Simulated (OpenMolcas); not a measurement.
# A workflow on NBrO (nitrosyl bromide)

We compute a series of 12 runs (HF/cc-pVDZ-DK, CASSCF(18,12)/cc-pVDZ-DK, CASPT2[IPEA 0.15](18,12)/cc-pVDZ-DK, CASPT2[IPEA 0.1](18,12)/cc-pVDZ-DK, CASPT2(18,12)/cc-pVDZ-DK, MC-PDFT[ftLSDA](18,12)/cc-pVDZ-DK, RASSCF(18,16)/cc-pVDZ-DK, MC-PDFT[ftPBE](18,12)/cc-pVDZ-DK, and more) of NBrO (nitrosyl bromide). 

The calculation is run with OpenMolcas 26.06.

### Step 1. The structure to begin with

The species is NBrO (3 atoms), meant as a singlet with charge 0. SMILES: `O=NBr`. Geometry: relaxed at PBE0-D4/def2-TZVP.

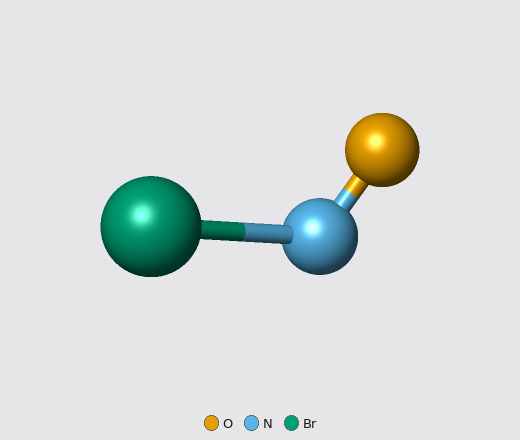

Viewed from a chosen angle; oxygen amber, nitrogen blue, bromine teal.

### Step 2. A single-point energy at HF/cc-pVDZ-DK (DKH2, RICD fitting) (run 1)

step1.inp reads:

```
&GATEWAY
  COORD
  3
  angstrom
  O        0.941780      -0.646800       0.448530
  N       -0.044940      -0.636480      -0.092930
  Br      -0.896840       1.283280      -0.355590
  BASIS = cc-pVDZ-DK
  GROUP = NoSym
  RICD

&SEWARD
  RELATIVISTIC = R02E00

&SCF
  PRORBITALS = 1 1
```

Started as:

```bash
export MOLCAS_MEM=1860
pymolcas step1.inp > step1.log
```

What it wrote:

```text
--- Start Module: gateway ---
[...]
--- Stop Module: gateway /rc=_RC_ALL_IS_WELL_ ---
--- Start Module: seward ---
[...]
      Basis functions           55
--- Stop Module: seward /rc=_RC_ALL_IS_WELL_ ---
[...]
--- Start Module: scf ---
[...]
       Convergence after  14 Iterations
[...]
::    Total SCF energy                              -2733.5167630636
[...]
      Total spin, S                                     0.0000000000
[...]
      Total electronic charge=   50.000000
      Total            charge=   -0.000000
[...]
      Dipole Moment (debye):
      Origin of the operator (angstrom)=   -0.5173    0.7530   -0.2037
                   X=  1.0104E+00               Y= -1.7774E+00               Z=  3.6509E-01           Total=  2.0769E+00
      Quadrupole Moment (debye*angstrom):
[...]
--- Stop Module: scf /rc=_RC_ALL_IS_WELL_ ---
[...]
```

It took 4.2 s on 1 thread of Arm Neoverse N1, shared host; peak memory 0.082 GiB.

### Step 3. The excited states at CASSCF(18,12)/cc-pVDZ-DK (DKH2, RICD fitting, 3 states averaged) (run 2)

step2.inp reads:

```
>>> EXPORT MOLCAS_PRINT=2

&gateway
  coord
  3
  angstrom
  O        0.941780      -0.646800       0.448530
  N       -0.044940      -0.636480      -0.092930
  Br      -0.896840       1.283280      -0.355590
  basis
  cc-pVDZ-DK
  group
  NoSym
  ricd

&seward
  relativistic
  R02E00

&rasscf
  fileorb
  $CurrDir/step1.ScfOrb
  spin
  1
  nactel
  18 0 0
  inactive
  16
  ras2
  12
  ciroot
  3 3 1
  orblisting
  NoCore
  orbappear
  Compact
```

Started as:

```bash
export MOLCAS_MEM=1860
pymolcas step2.inp > step2.log
```

What it wrote:

```text
--- Start Module: gateway ---
[...]
--- Stop Module: gateway /rc=_RC_ALL_IS_WELL_ ---
--- Start Module: seward ---
[...]
      Basis functions           55
--- Stop Module: seward /rc=_RC_ALL_IS_WELL_ ---
[...]
--- Start Module: rasscf ---
[...]
      Number of active orbitals                 12
[...]
      Spin quantum number                      0.0
[...]
      Active orbitals                           12
[...]
      Number of CSFs                         15730
[...]
      Number of root(s) required                 3
[...]
      Convergence after  9 iterations
[...]
      printout of CI-coefficients larger than  0.05 for root  1
      energy=   -2733.671829
      conf/sym  111111111111     Coeff  Weight
             1  222222222000   0.86280 0.74443
             4  222222u22d00   0.14327 0.02053
            11  22222222u0d0  -0.36688 0.13460
            16  222222u2dud0   0.05477 0.00300
            21  222222u2udd0  -0.07869 0.00619
            31  222222220020  -0.14373 0.02066
[...]
      Natural orbitals and occupation numbers for root  1
      sym 1:   1.997927   1.999722   1.990308   1.969371   1.976678   1.933855   1.974926   1.999760   1.880704   0.100725
               0.150587   0.025437
      Natural orbitals and occupation numbers for root  2
      sym 1:   1.997954   1.999239   1.988595   1.927552   1.975246   1.973496   1.999171   1.999639   1.009369   1.025974
               0.079020   0.024746
      Natural orbitals and occupation numbers for root  3
      sym 1:   1.998463   1.999852   1.996892   1.990522   1.977176   1.976481   1.999848   1.002167   1.939425   1.022937
               0.071293   0.024944
[...]
::    RASSCF root number  1 Total energy:  -2733.67182909
::    RASSCF root number  2 Total energy:  -2733.59336449
::    RASSCF root number  3 Total energy:  -2733.55607173
[...]
      Total electronic charge=   50.000000
      Total            charge=   -0.000000
[...]
      Dipole Moment (debye):
      Origin of the operator (angstrom)=   -0.5173    0.7530   -0.2037
                   X= -3.9254E-01               Y=  6.1432E-01               Z= -1.5000E-01           Total=  7.4429E-01
      Quadrupole Moment (debye*angstrom):
[...]
--- Stop Module: rasscf /rc=_RC_ALL_IS_WELL_ ---
[...]
```

Wall time 55 s (1 thread of Arm Neoverse N1, shared host); peak memory 0.084 GiB.

The roots found:

| excited state | energy (eV) |
| --- | --- |
| 1 | 2.135 |
| 2 | 3.150 |

Runs 3 to 8 aren't shown in full; the table further down has their settings and results.

### Step 4. The vertical excitations at CASPT2(18,12)/cc-pVDZ-DK (DKH2, RICD fitting, ipea shift 0.25 Eh, pt2 variant XMS, 3 states averaged) (run 9)

step9.inp reads:

```
* BrNO CASPT2

&GATEWAY
 Coord
 3
 angstrom
 O        0.941780      -0.646800       0.448530
 N       -0.044940      -0.636480      -0.092930
 Br      -0.896840       1.283280      -0.355590
 Basis=cc-pVDZ-DK
 Group=NoSym
 RICD

&SEWARD
 Relativistic=R02E00

&RASSCF
 FileOrb=$CurrDir/step2.RasOrb
 Spin=1
 Nactel=18 0 0
 Inactive=16
 Ras2=12
 CIRoot=3 3 1
 OrbListing=NoCore
 OrbAppear=Compact

&CASPT2
 XMultistate=all
 IPEA=0.25
 Imaginary=0.2
```

Started as:

```bash
export MOLCAS_MEM=1860
pymolcas step9.inp > step9.log
```

What it wrote:

```text
--- Start Module: gateway ---
[...]
--- Stop Module: gateway /rc=_RC_ALL_IS_WELL_ ---
[...]
      Basis functions           55
[...]
--- Start Module: rasscf ---
[...]
      Number of active orbitals                 12
[...]
      Spin quantum number                      0.0
[...]
      Active orbitals                           12
[...]
      Number of CSFs                         15730
[...]
      Number of root(s) required                 3
[...]
      Convergence after  6 iterations
[...]
      printout of CI-coefficients larger than  0.05 for root  1
      energy=   -2733.671829
      conf/sym  111111111111     Coeff  Weight
             1  222222222000  -0.86280 0.74442
             4  222222u22d00  -0.14327 0.02052
            11  22222222u0d0   0.36688 0.13460
            16  222222u2dud0  -0.05477 0.00300
            21  222222u2udd0   0.07869 0.00619
            31  222222220020   0.14373 0.02066
[...]
      Natural orbitals and occupation numbers for root  1
      sym 1:   1.997927   1.999722   1.990308   1.969372   1.976678   1.933855   1.974925   1.999760   1.880699   0.100726
               0.150591   0.025437
      Natural orbitals and occupation numbers for root  2
      sym 1:   1.997954   1.999239   1.988594   1.927552   1.975246   1.973496   1.999171   1.999639   1.009369   1.025974
               0.079020   0.024747
      Natural orbitals and occupation numbers for root  3
      sym 1:   1.998463   1.999852   1.996892   1.990522   1.977176   1.976481   1.999848   1.002167   1.939425   1.022937
               0.071293   0.024944
[...]
::    RASSCF root number  1 Total energy:  -2733.67182909
::    RASSCF root number  2 Total energy:  -2733.59336451
::    RASSCF root number  3 Total energy:  -2733.55607171
[...]
      Total electronic charge=   50.000000
      Total            charge=   -0.000000
[...]
      Dipole Moment (debye):
      Origin of the operator (angstrom)=   -0.5173    0.7530   -0.2037
                   X= -3.9255E-01               Y=  6.1432E-01               Z= -1.5000E-01           Total=  7.4430E-01
      Quadrupole Moment (debye*angstrom):
[...]
--- Stop Module: rasscf /rc=_RC_ALL_IS_WELL_ ---
[...]
--- Start Module: caspt2 ---
[...]
      Reference weight:           0.90749
[...]
::    XMS-CASPT2 Root  1     Total energy:  -2734.00532457
::    XMS-CASPT2 Root  2     Total energy:  -2733.91388519
::    XMS-CASPT2 Root  3     Total energy:  -2733.88322834
[...]
--- Stop Module: caspt2 /rc=_RC_ALL_IS_WELL_ ---
[...]
```

It took 3.3 min on 1 thread of Arm Neoverse N1, shared host; peak memory 0.1 GiB.

The roots found:

| excited state | energy (eV) |
| --- | --- |
| 1 | 2.488 |
| 2 | 3.322 |

Runs 10 to 11 aren't shown in full; the table further down has their settings and results.

### Step 5. A geometry optimisation at CASSCF(18,12)/cc-pVDZ-DK (DKH2, RICD fitting, 3 states averaged, root 2) (run 12)

step12.inp reads:

```
* BrNO CASSCF
&GATEWAY
Coord
3
angstrom
O        0.941780      -0.646800       0.448530
N       -0.044940      -0.636480      -0.092930
Br      -0.896840       1.283280      -0.355590
Basis=cc-pVDZ-DK
Group=NoSym
RICD
>>> COPY $CurrDir/step2.RasOrb $Project.RasOrb
>>> EXPORT MOLCAS_MAXITER=40
>>> Do While
&SEWARD
Relativistic=R02E00
&RASSCF
FileOrb=$Project.RasOrb
Spin=1
Nactel=18 0 0
Inactive=16
Ras2=12
CIRoot=3 3 1
RlxRoot=2
OrbListing=Nothing
OrbAppear=Compact
&SLAPAF
>>> EndDo
```

Started as:

```bash
export MOLCAS_MEM=1860
pymolcas step12.inp > step12.log
```

What it wrote:

```text
--- Start Module: gateway ---

                                              &GATEWAY

                       available to each process: 1.9 GB of memory, 1 thread

++    Symmetry information:
      ---------------------

                    Character Table for C1

                             E
                    a        1  x, y, xy, Rz, z, xz, Ry, yz, Rx, I
--

++    Basis set information:
      ----------------------

      Basis set label: O.CC-PVDZ-DK.........

      Electronic valence basis set:
      ------------------
      Associated Effective Charge   8.000000 au
      Associated Actual Charge      8.000000 au
      Nuclear Model: Point charge

[... 216 lines left out ...]
      Note: transformation to natural orbitals
[... 49 lines left out ...]
      RASSCF energy for state  2                  -2733.59336451
[... 143 lines left out ...]
      Spin density orbitals for root   2 are written to the SPDORB.2 file
[... 217 lines left out ...]
 Convergence not reached yet!
[... 406 lines left out ...]
 Convergence not reached yet!
[... 396 lines left out ...]
 Convergence not reached yet!
[... 394 lines left out ...]
 Convergence not reached yet!
[... 10 lines left out ...]
 *********************************************************
 * Nuclear coordinates for the next iteration / bohr     *
 *********************************************************
  ATOM              X               Y               Z
  O1               2.581438       -2.352831        1.167265
  N2               0.650206       -2.207168        0.120955
  BR3             -3.231643        4.559999       -1.288201

 *********************************************************
 * Nuclear coordinates for the next iteration / angstrom *
 *********************************************************
  ATOM              X               Y               Z
  O1               1.366038       -1.245065        0.617690
  N2               0.344074       -1.167983        0.064006
  BR3             -1.710112        2.413048       -0.681686

--
--- Stop Module: slapaf /rc=_RC_CONTINUE_LOOP_ ---

>>> END DO

--- Start Module: seward ---
--- Stop Module: seward /rc=_RC_ALL_IS_WELL_ ---

--- Start Module: rasscf ---
```

It took 25 min on 1 thread of Arm Neoverse N1, shared host.

The run was cut off at its time limit.

### Step 6. All runs side by side

| run | level | starting guess | task | energy (Eh) | dipole moment (D) of the reference | wall time |
| --- | --- | --- | --- | --- | --- | --- |
| 1 | HF/cc-pVDZ-DK (DKH2, RICD fitting) | – | energy | -2733.516763 | 2.08 | 4.2 s |
| 2 | CASSCF(18,12)/cc-pVDZ-DK (DKH2, RICD fitting, 3 states averaged) | orbitals of step 1 | excited | -2733.671829 | 2.20 | 55 s |
| 3 | CASPT2[IPEA 0.15](18,12)/cc-pVDZ-DK (DKH2, RICD fitting, casscf thresholds set, ipea shift 0.15 Eh, pt2 variant XMS, real shift 0.3 Eh) | orbitals of step 2 | excited | -2734.003448 | 2.20 | 3.3 min |
| 4 | CASPT2[IPEA 0.1](18,12)/cc-pVDZ-DK (DKH2, RICD fitting, ipea shift 0.1 Eh, pt2 variant MS, 3 states averaged, second multiplicity 3) | orbitals of step 2 | spin-orbit | -2734.000067 | – | 4.6 min |
| 5 | CASPT2(18,12)/cc-pVDZ-DK (DKH2, RICD fitting, ipea shift 0.25 Eh, pt2 variant MS, real shift 0.1 Eh, 3 states averaged) | orbitals of step 2 | excited | -2733.998240 | 2.20 | 3.4 min |
| 6 | MC-PDFT[ftLSDA](18,12)/cc-pVDZ-DK (DKH2, RICD fitting, 3 states averaged) | orbitals of step 2 | excited | -2732.669934 | 2.20 | 42 s |
| 7 | RASSCF(18,16)/cc-pVDZ-DK (DKH2, RICD fitting, 3 states averaged) | orbitals of step 2 | excited | -2733.676290 | 2.11 | 89 s |
| 8 | CASSCF(18,12)/cc-pVDZ-DK (DKH2, RICD fitting, 3 states averaged) | orbitals of step 2 | excited | -2733.671829 | 2.20 | 2 min |
| 9 | CASPT2(18,12)/cc-pVDZ-DK (DKH2, RICD fitting, ipea shift 0.25 Eh, pt2 variant XMS, 3 states averaged) | orbitals of step 2 | excited | -2734.005325 | 2.20 | 3.3 min |
| 10 | MC-PDFT[ftPBE](18,12)/cc-pVDZ-DK (DKH2, RICD fitting, 3 states averaged) | orbitals of step 2 | excited | -2735.862033 | – | 43 s |
| 11 | SC-NEVPT2(18,12)/cc-pVDZ-DK (DKH2, RICD fitting, pt2 variant QD-SC-NEVPT2, 3 states averaged) | orbitals of step 2 | excited | -2733.962156 | 2.20 | 5.1 min |
| 12 | CASSCF(18,12)/cc-pVDZ-DK (DKH2, RICD fitting, 3 states averaged, root 2) | orbitals of step 2 | optimise | timeout | – | 25 min |

### Step 7. Summary of results

| quantity | value |
| --- | --- |
| run 11, SC-NEVPT2(18,12)/cc-pVDZ-DK: energy of the lowest of 3 roots | -2733.96216 Eh |
| run 11, SC-NEVPT2(18,12)/cc-pVDZ-DK: dipole moment (CASSCF density) | 2.20 D |
| run 11, SC-NEVPT2(18,12)/cc-pVDZ-DK: lowest excitation energy within this active space | 2.32 eV |

All runs together took 51 min, the longest 25 min. 1 of the 12 runs did not end normally.
